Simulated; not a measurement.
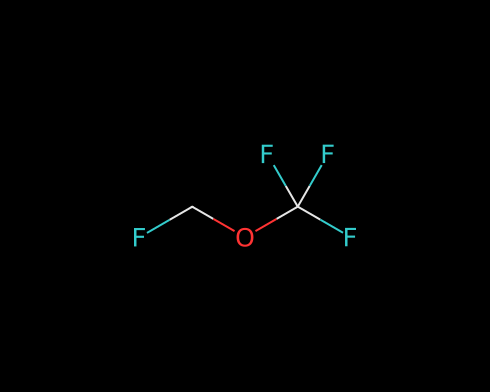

Computed geometry: PBE0-D4/def2-TZVP optimisation. No frequency run is at hand to confirm it as a minimum. Method: RKS r2SCAN-D4/def2-TZVPP.

Computed properties:

The species is C2H2F4O (`FCOC(F)(F)F`).
- dipole moment: 1.96 D
- HOMO energy (Kohn–Sham orbital): −8.94 eV
- LUMO energy (Kohn–Sham orbital): 1.43 eV
- HOMO–LUMO gap: 10.37 eV
- dispersion correction: −3.7 kJ/mol

Run time: the r2SCAN-D4/def2-TZVPP single point behind this (9 atoms in its input) took 6.5 s of wall time on 2 threads of AMD EPYC 7R13. The host was shared, and the program was a development build.
